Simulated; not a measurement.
**TaN: geometry relaxation (part 1 of 2)**

The run: geometry relaxation of TaN (Fm-3m, 2 atoms in the cell). Method and program: DFT, PBE, PAW with the program's default frozen-core files, scalar-relativistic, no spin polarisation.

The structure was built on a prototype by a generator; it need not be a known phase. It belongs to a series of runs on one base structure; here: cell relaxed at zero pressure. Figures and captions count atoms from 1; the log counts them from 0 in places.

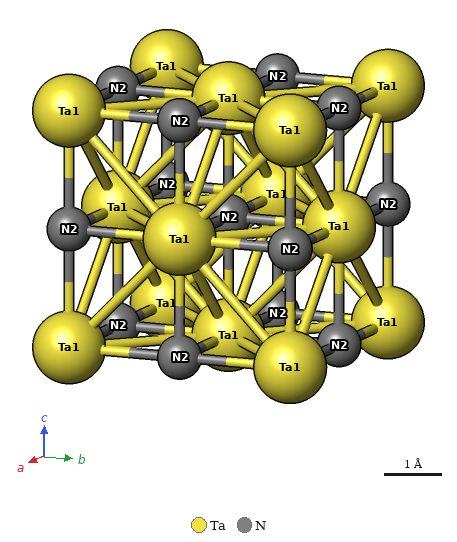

Figure 1. The structure as given in the input (ball-and-stick view of the cell 4 times as large as that of the calculation, set on its symmetry axes, seen slightly off an axis; atoms are numbered from 1 in the order of the input). Near neighbours in the crystal (not all of them lie inside the picture): Ta has 6 N at 2.15 Å and 12 Ta at 3.05 Å; N has 6 Ta at 2.15 Å.

Input file:
```yaml
crystal:
  lattice:
    - [0.0, 2.15443469, 2.15443469]
    - [2.15443469, 0.0, 2.15443469]
    - [2.15443469, 2.15443469, 0.0]
  atoms:
    - { symbol: Ta, position: [0.0, 0.0, 0.0] }
    - { symbol: "N", position: [0.5, 0.5, 0.5] }
kpoints:
  mp_grid: { grid: [16, 16, 16] }
scf:
  occupations: { method: fermi_dirac, width: 0.08 }
hamiltonian:
  xc: pbe
  pseudopotentials: { kind: paw }
output:
  forces: true
  stress: true
  write_density: true
  write_potential: true
  elf: true
  volumetric_format: npy
relax:
  f_tol: 0.005
  max_steps: 40
  cell: {}
```

Command:
```bash
dft run input.yaml --threads 1 --pin off --max-ram 3584MiB --backend cpu --events-out ev --progress --plain --runs-dir out
```

What the program printed:
```
Engine: dft, x86_64-unknown-linux-gnu
Pseudopotentials: kind: paw
Pseudopotential: Ta, paw, valence charge 13, recommended cutoff 420 eV (normal), Ta.paw
Pseudopotential: N, paw, valence charge 5, recommended cutoff 420 eV (normal), N.paw
Functional definition: PBE
  parameter kappa = 0.804
  parameter beta = 0.06672455060314922
  exchange = pbe_x(kappa = kappa, mu = beta*pi^2/3)
  correlation = pbe_c(beta = beta)
Crystal: 2 atoms, lattice volume = 20.000 Å³
Basis set: ecut = 420 eV, 387 PW (Γ), exchange–correlation on 48×48×48 points (8 copies of the dense FFT grid, shifted against one another)
Bands: 13, of which v1, the nominal top of the filled ones, is band 9 counted from 1 (8 counted from 0)
Symmetry: 48 space group operations
Space group: Fm-3m (ITA 225), of the structure as read, at distance tolerance 2.7e-5 Å
k-points: 145 of 4096
Non-local potential: Ta, projectors of the file, l = 0: 3, l = 1: 2, l = 2: 2, l = 3: 1
Non-local potential: N, projectors of the file, l = 0: 2, l = 1: 2, l = 2: 1
PAW form: soft (Blöchl's): semilocal exchange-correlation on the pseudo side does not see the compensation charge
PAW one-centre angular grid: Ta, 590 points (default); XC on 64 Gauss nodes
PAW one-centre angular grid: N, 110 points (default); XC on 64 Gauss nodes
Initial density: superposition of atomic densities (neutral atoms: chi_scale 0, normalization atom), corrected by the library's trained network
Initial wavefunctions: pseudopotential atomic-orbital guess
Functional: x = pbe(κ = 0.804, μ = 0.2195149727645171), c = pbe(β = 0.06672455060314922)
SCF iter   1: F=—  HF=-10317.794106 eV  |F-HF|=—  |Δ(HF+E_count)|=         —  Δρ=2.67e-3  dr2=1.37e-3  ethr=1.77e-3  ⟨swp⟩=5.9  Hψ=22380  notcnv=0  defer=88
automatic band count: the SCF goes on with 17 bands, as 13 were too few: the levels above may hold too much charge
preconditioner: auto → none  [metal: Δε(μ)=0.009 eV  Ē_g=16.334 eV  σ=0.080 eV  W_gap=0.03  n_scr=8 (ndim 8)  ℏωp=26.3 eV  f_vac=0.000  D(μ)=0.90/eV (n_scr^D=8)  sad-step TF]
SCF iter   2: F=—  HF=-10317.793840 eV  |F-HF|=—  |Δ(HF+E_count)|=   2.66e-4  Δρ=1.75e-3  dr2=6.55e-4  ethr=7.59e-6  ⟨swp⟩=1.3  Hψ=3782  notcnv=0  defer=87
SCF iter   3: F=—  HF=-10317.793805 eV  |F-HF|=—  |Δ(HF+E_count)|=   3.52e-5  Δρ=3.35e-4  dr2=1.34e-5  ethr=3.64e-6  ⟨swp⟩=2.2  Hψ=2917  notcnv=0  defer=87
SCF iter   4: F=—  HF=-10317.793802 eV  |F-HF|=—  |Δ(HF+E_count)|=   3.30e-6  Δρ=5.35e-5  dr2=3.44e-7  ethr=7.46e-8  ⟨swp⟩=2.2  Hψ=3381  notcnv=0  defer=87
iter 5 did not close the SCF: its close was put off for the readings that it lacked (scf_convergence_deferred on its scf_iter line)
SCF iter   5: F=-10317.793802 eV  HF=-10317.793802 eV  |F-HF|=9.52e-9  |Δ(HF+E_count)|=   2.10e-7  Δρ=1.16e-5  dr2=1.83e-8  ethr=1.91e-9  ⟨swp⟩=2.4  Hψ=3331  notcnv=0  defer=87
SCF iter   6: F=-10317.793802 eV  HF=-10317.793802 eV  |F-HF|=5.95e-10  |Δ(HF+E_count)|=   1.71e-9  Δρ=3.31e-6  dr2=1.14e-9  ethr=1.02e-10  ⟨swp⟩=5.6  Hψ=10733  notcnv=0
SCF 1 converged in 6 iterations: F = -10317.793802 eV  dr2 = 1.14e-9
  greatest PAW one-centre occupation: 0.999 electrons in one spin orbital (limit 2), on the Ta atom at site 0 (counted from 0), in its partial waves of l = 0
relax step   1: F+E_penalty+E_count = -10317.79380181 eV  Δ(F+E_penalty+E_count) = +0.000e0 eV  max|allowed force component| = 8.316e-30 eV/Å  Δτ_max = 0.0000 Å  P = +29.022 GPa  Ω = 20.000 Å³  (6 SCF iters, dr2 threshold 1.00e-7 eV, accepted)
Crystal: 2 atoms, lattice volume = 21.989 Å³
Basis set: ecut = 420 eV, 411 PW (Γ), exchange–correlation on 48×48×48 points (8 copies of the dense FFT grid, shifted against one another)
Bands: 17, of which v1, the nominal top of the filled ones, is band 9 counted from 1 (8 counted from 0)
Initial density: handed on by an earlier stage of this run
Initial wavefunctions: those handed on with the density
iter 1 solved again at ethr=3.59e-4 eV; its pass at ethr=3.10e-3 eV (dr2=6.47e-2 eV) is discarded
SCF iter   1: F=—  HF=-10317.921732 eV  |F-HF|=—  |Δ(HF+E_count)|=         —  Δρ=1.70e-2  dr2=6.49e-2  ethr=3.59e-4  ⟨swp⟩=1.5  Hψ=15341  notcnv=0
preconditioner: auto → none  [metal: Δε(μ)=0.005 eV  Ē_g=15.076 eV  σ=0.080 eV  W_gap=0.01  n_scr=8 (ndim 8)  ℏωp=25.0 eV  f_vac=0.000  D(μ)=0.99/eV (n_scr^D=14)]
SCF iter   2: F=—  HF=-10317.908904 eV  |F-HF|=—  |Δ(HF+E_count)|=   1.28e-2  Δρ=6.83e-3  dr2=1.21e-2  ethr=3.59e-4  ⟨swp⟩=2.0  Hψ=2995  notcnv=0
SCF iter   3: F=—  HF=-10317.906307 eV  |F-HF|=—  |Δ(HF+E_count)|=   2.60e-3  Δρ=7.96e-4  dr2=1.30e-4  ethr=6.73e-5  ⟨swp⟩=1.2  Hψ=2557  notcnv=0
SCF iter   4: F=—  HF=-10317.906290 eV  |F-HF|=—  |Δ(HF+E_count)|=   1.71e-5  Δρ=1.08e-4  dr2=2.00e-6  ethr=7.21e-7  ⟨swp⟩=1.7  Hψ=2888  notcnv=0
iter 5 did not close the SCF: its close was put off for the readings that it lacked (scf_convergence_deferred on its scf_iter line)
SCF iter   5: F=-10317.906290 eV  HF=-10317.906290 eV  |F-HF|=1.02e-8  |Δ(HF+E_count)|=   1.01e-7  Δρ=1.02e-5  dr2=1.02e-8  ethr=1.11e-8  ⟨swp⟩=2.4  Hψ=3207  notcnv=0
SCF iter   6: F=-10317.906290 eV  HF=-10317.906290 eV  |F-HF|=3.64e-10  |Δ(HF+E_count)|=   1.02e-8  Δρ=1.45e-6  dr2=4.36e-10  ethr=5.69e-11  ⟨swp⟩=5.0  Hψ=10951  notcnv=0
SCF 2 converged in 6 iterations: F = -10317.906290 eV  dr2 = 4.36e-10
relax step   2: F+E_penalty+E_count = -10317.90628995 eV  Δ(F+E_penalty+E_count) = -1.125e-1 eV  max|allowed force component| = 2.465e-30 eV/Å  Δτ_max = 0.0000 Å  P = -6.961 GPa  Ω = 21.989 Å³  energy of the carried Pulay correction = -6.294e-3 eV  (6 SCF iters, dr2 threshold 2.00e-7 eV, accepted)
Crystal: 2 atoms, lattice volume = 21.574 Å³
iter 1 solved again at ethr=1.18e-5 eV; its pass at ethr=3.10e-3 eV (dr2=2.12e-3 eV) is discarded
SCF iter   1: F=—  HF=-10317.918271 eV  |F-HF|=—  |Δ(HF+E_count)|=         —  Δρ=3.08e-3  dr2=2.04e-3  ethr=1.18e-5  ⟨swp⟩=2.4  Hψ=14293  notcnv=0
preconditioner: auto → none  [metal: Δε(μ)=0.003 eV  Ē_g=15.387 eV  σ=0.080 eV  W_gap=0.01  n_scr=8 (ndim 8)  ℏωp=25.3 eV  f_vac=0.000  D(μ)=0.97/eV (n_scr^D=14)]
SCF iter   2: F=—  HF=-10317.917868 eV  |F-HF|=—  |Δ(HF+E_count)|=   4.03e-4  Δρ=1.17e-3  dr2=3.47e-4  ethr=1.13e-5  ⟨swp⟩=1.0  Hψ=2465  notcnv=0
SCF iter   3: F=—  HF=-10317.917786 eV  |F-HF|=—  |Δ(HF+E_count)|=   8.23e-5  Δρ=1.72e-4  dr2=6.82e-6  ethr=1.93e-6  ⟨swp⟩=1.0  Hψ=2490  notcnv=0
SCF iter   4: F=—  HF=-10317.917783 eV  |F-HF|=—  |Δ(HF+E_count)|=   3.17e-6  Δρ=2.44e-5  dr2=1.07e-7  ethr=3.79e-8  ⟨swp⟩=1.4  Hψ=2650  notcnv=0
iter 5 did not close the SCF: its close was put off for the readings that it lacked (scf_convergence_deferred on its scf_iter line)
SCF iter   5: F=-10317.917783 eV  HF=-10317.917783 eV  |F-HF|=9.28e-11  |Δ(HF+E_count)|=   2.46e-8  Δρ=4.78e-6  dr2=2.73e-9  ethr=5.92e-10  ⟨swp⟩=2.2  Hψ=3635  notcnv=0
SCF iter   6: F=-10317.917783 eV  HF=-10317.917783 eV  |F-HF|=6.91e-11  |Δ(HF+E_count)|=   1.16e-9  Δρ=8.03e-7  dr2=8.74e-11  ethr=1.51e-11  ⟨swp⟩=4.6  Hψ=10432  notcnv=0
SCF 3 converged in 6 iterations: F = -10317.917783 eV  dr2 = 8.74e-11
relax step   3: F+E_penalty+E_count = -10317.91778296 eV  Δ(F+E_penalty+E_count) = -1.149e-2 eV  max|allowed force component| = 2.827e-30 eV/Å  Δτ_max = 0.0000 Å  P = -0.833 GPa  Ω = 21.574 Å³  energy of the carried Pulay correction = -5.030e-3 eV  (6 SCF iters, dr2 threshold 2.00e-7 eV, accepted)
Crystal: 2 atoms, lattice volume = 21.521 Å³
iter 1 solved again at ethr=2.09e-7 eV; its pass at ethr=3.10e-3 eV (dr2=3.76e-5 eV) is discarded
SCF iter   1: F=—  HF=-10317.918095 eV  |F-HF|=—  |Δ(HF+E_count)|=         —  Δρ=4.09e-4  dr2=3.60e-5  ethr=2.09e-7  ⟨swp⟩=2.5  Hψ=13046  notcnv=0
preconditioner: auto → none  [metal: Δε(μ)=0.015 eV  Ē_g=15.414 eV  σ=0.080 eV  W_gap=0.05  n_scr=8 (ndim 8)  ℏωp=25.3 eV  f_vac=0.000  D(μ)=0.97/eV (n_scr^D=14)]
SCF iter   2: F=—  HF=-10317.918086 eV  |F-HF|=—  |Δ(HF+E_count)|=   8.79e-6  Δρ=1.53e-4  dr2=5.99e-6  ethr=2.00e-7  ⟨swp⟩=1.0  Hψ=2465  notcnv=0
iter 3 did not close the SCF: its close was put off for the readings that it lacked (scf_convergence_deferred on its scf_iter line)
SCF iter   3: F=-10317.918085 eV  HF=-10317.918085 eV  |F-HF|=9.96e-8  |Δ(HF+E_count)|=   1.46e-6  Δρ=2.44e-5  dr2=1.41e-7  ethr=3.33e-8  ⟨swp⟩=1.0  Hψ=2465  notcnv=0
iter 4 did not close the SCF: its close was put off for the readings that it lacked (scf_convergence_deferred on its scf_iter line)
SCF iter   4: F=-10317.918085 eV  HF=-10317.918085 eV  |F-HF|=9.22e-10  |Δ(HF+E_count)|=   3.55e-8  Δρ=3.40e-6  dr2=2.08e-9  ethr=7.81e-10  ⟨swp⟩=1.3  Hψ=2551  notcnv=0
iter 5 did not close the SCF: its close was put off for the readings that it lacked (scf_convergence_deferred on its scf_iter line)
SCF iter   5: F=-10317.918085 eV  HF=-10317.918085 eV  |F-HF|=5.46e-12  |Δ(HF+E_count)|=  6.11e-10  Δρ=6.95e-7  dr2=5.81e-11  ethr=1.16e-11  ⟨swp⟩=2.1  Hψ=3676  notcnv=0
SCF iter   6: F=-10317.918085 eV  HF=-10317.918085 eV  |F-HF|=7.28e-12  |Δ(HF+E_count)|=  2.55e-11  Δρ=1.27e-7  dr2=2.25e-12  ethr=1.00e-12  ⟨swp⟩=4.1  Hψ=8997  notcnv=0
SCF 4 converged in 6 iterations: F = -10317.918085 eV  dr2 = 2.25e-12
relax step   4: F+E_penalty+E_count = -10317.91808497 eV  Δ(F+E_penalty+E_count) = -3.020e-4 eV  max|allowed force component| = 2.399e-30 eV/Å  Δτ_max = 0.0000 Å  P = -0.004 GPa  Ω = 21.521 Å³  energy of the carried Pulay correction = -4.867e-3 eV  (6 SCF iters, dr2 threshold 2.00e-7 eV, accepted)
Initial wavefunctions: pseudopotential atomic-orbital guess (no wavefunctions were taken with the density)
iter 1 solved again at ethr=7.56e-8 eV; its pass at ethr=3.10e-3 eV (dr2=1.36e-5 eV) is discarded
SCF iter   1: F=—  HF=-10317.924988 eV  |F-HF|=—  |Δ(HF+E_count)|=         —  Δρ=6.95e-4  dr2=1.15e-5  ethr=7.56e-8  ⟨swp⟩=2.9  Hψ=18245  notcnv=0
preconditioner: auto → none  [metal: Δε(μ)=0.015 eV  Ē_g=15.412 eV  σ=0.080 eV  W_gap=0.05  n_scr=8 (ndim 8)  ℏωp=25.3 eV  f_vac=0.000  D(μ)=0.97/eV (n_scr^D=14)]
SCF iter   2: F=—  HF=-10317.925068 eV  |F-HF|=—  |Δ(HF+E_count)|=   7.99e-5  Δρ=3.35e-4  dr2=1.98e-6  ethr=6.40e-8  ⟨swp⟩=2.1  Hψ=3107  notcnv=0
SCF iter   3: F=—  HF=-10317.925093 eV  |F-HF|=—  |Δ(HF+E_count)|=   2.54e-5  Δρ=3.16e-5  dr2=2.57e-8  ethr=1.10e-8  ⟨swp⟩=2.0  Hψ=3126  notcnv=0
SCF iter   4: F=—  HF=-10317.925093 eV  |F-HF|=—  |Δ(HF+E_count)|=   2.31e-7  Δρ=1.70e-6  dr2=3.58e-10  ethr=1.43e-10  ⟨swp⟩=2.1  Hψ=3233  notcnv=0
iter 5 did not close the SCF: its close was put off for the readings that it lacked (scf_convergence_deferred on its scf_iter line)
SCF iter   5: F=-10317.925093 eV  HF=-10317.925093 eV  |F-HF|=5.46e-12  |Δ(HF+E_count)|=  9.09e-12  Δρ=3.75e-7  dr2=1.15e-11  ethr=1.99e-12  ⟨swp⟩=2.0  Hψ=3675  notcnv=0
SCF iter   6: F=-10317.925093 eV  HF=-10317.925093 eV  |F-HF|=3.64e-12  |Δ(HF+E_count)|=  9.09e-12  Δρ=1.66e-8  dr2=4.36e-14  ethr=1.00e-12  ⟨swp⟩=4.0  Hψ=8714  notcnv=0
SCF 5 converged in 6 iterations: F = -10317.925093 eV  dr2 = 4.36e-14
relax step   5: F+E_penalty+E_count = -10317.92509339 eV  Δ(F+E_penalty+E_count) = -7.008e-3 eV  max|allowed force component| = 3.977e-30 eV/Å  Δτ_max = 0.0000 Å  P = +0.463 GPa  Ω = 21.521 Å³  stress off target by 4.63e-1 GPa  SCF on the basis re-selected at this cell (its energy is not comparable with the rows above)  (6 SCF iters)
basis re-selected at this cell: Δ(F+E_penalty+E_count) = -7.008e-3 eV, ΔP = +0.467 GPa vs the last step (what re-selecting the basis moved, of the pressure what is left beyond the Pulay correction that the steps carried, after the strain that the cell walked since its last selection, with what the two solves' SCF thresholds leave and, on support functions, any second-order correction that the steps lacked; it is no measure of the basis error at this ecutwfc). This SCF's stress stands 4.63e-1 GPa from its target on what of the cell is left free (relax.cell.stress_tol is 5.00e-2 GPa) and its largest allowed force component is 3.98e-30 eV/Å (relax.f_tol is 5.00e-3 eV/Å): not within both, so this SCF does not close the relaxation
Crystal: 2 atoms, lattice volume = 21.551 Å³
iter 1 solved again at ethr=6.46e-8 eV; its pass at ethr=3.10e-3 eV (dr2=1.16e-5 eV) is discarded
SCF iter   1: F=—  HF=-10317.925049 eV  |F-HF|=—  |Δ(HF+E_count)|=         —  Δρ=2.26e-4  dr2=1.11e-5  ethr=6.46e-8  ⟨swp⟩=2.5  Hψ=13070  notcnv=0
preconditioner: auto → none  [metal: Δε(μ)=0.015 eV  Ē_g=15.394 eV  σ=0.080 eV  W_gap=0.05  n_scr=8 (ndim 8)  ℏωp=25.3 eV  f_vac=0.000  D(μ)=0.97/eV (n_scr^D=14)]
SCF iter   2: F=—  HF=-10317.925045 eV  |F-HF|=—  |Δ(HF+E_count)|=   4.02e-6  Δρ=8.50e-5  dr2=1.85e-6  ethr=6.15e-8  ⟨swp⟩=1.0  Hψ=2465  notcnv=0
iter 3 did not close the SCF: its close was put off for the readings that it lacked (scf_convergence_deferred on its scf_iter line)
SCF iter   3: F=-10317.925045 eV  HF=-10317.925045 eV  |F-HF|=3.02e-8  |Δ(HF+E_count)|=   4.52e-7  Δρ=1.34e-5  dr2=4.25e-8  ethr=1.03e-8  ⟨swp⟩=1.0  Hψ=2465  notcnv=0
iter 4 did not close the SCF: its close was put off for the readings that it lacked (scf_convergence_deferred on its scf_iter line)
SCF iter   4: F=-10317.925045 eV  HF=-10317.925045 eV  |F-HF|=2.86e-10  |Δ(HF+E_count)|=   1.08e-8  Δρ=1.87e-6  dr2=6.33e-10  ethr=2.36e-10  ⟨swp⟩=1.3  Hψ=2572  notcnv=0
iter 5 did not close the SCF: its close was put off for the readings that it lacked (scf_convergence_deferred on its scf_iter line)
SCF iter   5: F=-10317.925045 eV  HF=-10317.925045 eV  |F-HF|=1.82e-12  |Δ(HF+E_count)|=  1.95e-10  Δρ=3.88e-7  dr2=1.80e-11  ethr=3.52e-12  ⟨swp⟩=2.1  Hψ=3651  notcnv=0
SCF iter   6: F=-10317.925045 eV  HF=-10317.925045 eV  |F-HF|=9.09e-12  |Δ(HF+E_count)|=  1.27e-11  Δρ=6.93e-8  dr2=6.63e-13  ethr=1.00e-12  ⟨swp⟩=4.0  Hψ=8827  notcnv=0
SCF 6 converged in 6 iterations: F = -10317.925045 eV  dr2 = 6.63e-13
relax step   6: F+E_penalty+E_count = -10317.92504466 eV  Δ(F+E_penalty+E_count) = +4.872e-5 eV  max|allowed force component| = 2.209e-29 eV/Å  Δτ_max = 0.0000 Å  P = +0.007 GPa  Ω = 21.551 Å³  energy of the carried Pulay correction = -9.203e-5 eV  (6 SCF iters, dr2 threshold 2.00e-7 eV, accepted)
iter 1 solved again at ethr=5.12e-8 eV; its pass at ethr=3.10e-3 eV (dr2=9.22e-6 eV) is discarded
SCF iter   1: F=—  HF=-10317.925143 eV  |F-HF|=—  |Δ(HF+E_count)|=         —  Δρ=8.31e-6  dr2=2.37e-9  ethr=5.12e-8  ⟨swp⟩=3.1  Hψ=18587  notcnv=0
preconditioner: auto → none  [metal: Δε(μ)=0.015 eV  Ē_g=15.395 eV  σ=0.080 eV  W_gap=0.05  n_scr=8 (ndim 8)  ℏωp=25.3 eV  f_vac=0.000  D(μ)=0.97/eV (n_scr^D=14)]
SCF iter   2: F=—  HF=-10317.925141 eV  |F-HF|=—  |Δ(HF+E_count)|=   2.29e-6  Δρ=3.93e-6  dr2=4.34e-10  ethr=1.31e-11  ⟨swp⟩=2.4  Hψ=3994  notcnv=0
iter 3 did not close the SCF: its close was put off for the readings that it lacked (scf_convergence_deferred on its scf_iter line)
SCF iter   3: F=-10317.925141 eV  HF=-10317.925141 eV  |F-HF|=3.64e-12  |Δ(HF+E_count)|=   1.01e-9  Δρ=5.09e-7  dr2=1.70e-11  ethr=2.41e-12  ⟨swp⟩=2.2  Hψ=3457  notcnv=0
iter 4 did not close the SCF: its close was put off for the readings that it lacked (scf_convergence_deferred on its scf_iter line)
SCF iter   4: F=-10317.925141 eV  HF=-10317.925141 eV  |F-HF|=7.28e-12  |Δ(HF+E_count)|=  7.28e-12  Δρ=1.26e-7  dr2=7.34e-13  ethr=1.00e-12  ⟨swp⟩=1.0  Hψ=2465  notcnv=0
iter 5 did not close the SCF: its close was put off for the readings that it lacked (scf_convergence_deferred on its scf_iter line)
SCF iter   5: F=-10317.925141 eV  HF=-10317.925141 eV  |F-HF|=5.46e-12  |Δ(HF+E_count)|=  7.28e-12  Δρ=9.14e-9  dr2=1.50e-14  ethr=1.00e-12  ⟨swp⟩=1.0  Hψ=2465  notcnv=0
iter 6 did not close the SCF: its close was put off for the readings that it lacked (scf_convergence_deferred on its scf_iter line)
SCF iter   6: F=-10317.925141 eV  HF=-10317.925141 eV  |F-HF|=0.00e0  |Δ(HF+E_count)|=  1.82e-12  Δρ=1.59e-9  dr2=2.04e-16  ethr=1.00e-12  ⟨swp⟩=1.0  Hψ=2465  notcnv=0
SCF iter   7: F=-10317.925141 eV  HF=-10317.925141 eV  |F-HF|=0.00e0  |Δ(HF+E_count)|=    0.00e0  Δρ=2.74e-10  dr2=8.23e-18  ethr=1.00e-12  ⟨swp⟩=2.0  Hψ=6245  notcnv=0
SCF 7 converged in 7 iterations: F = -10317.925141 eV  dr2 = 8.23e-18
relax step   7: F+E_penalty+E_count = -10317.92514104 eV  Δ(F+E_penalty+E_count) = -9.637e-5 eV  max|allowed force component| = 1.841e-29 eV/Å  Δτ_max = 0.0000 Å  P = +0.010 GPa  Ω = 21.551 Å³  stress off target by 9.61e-3 GPa  SCF on the basis re-selected at this cell (its energy is not comparable with the rows above)  (7 SCF iters)
```

Timing: the run behind this (2 atoms in its input) took 10 s on one thread of Intel Xeon 6975P-C (Granite Rapids), with a peak memory of 0.45 GiB. The host was shared, so the time is rough. The program was a development build.
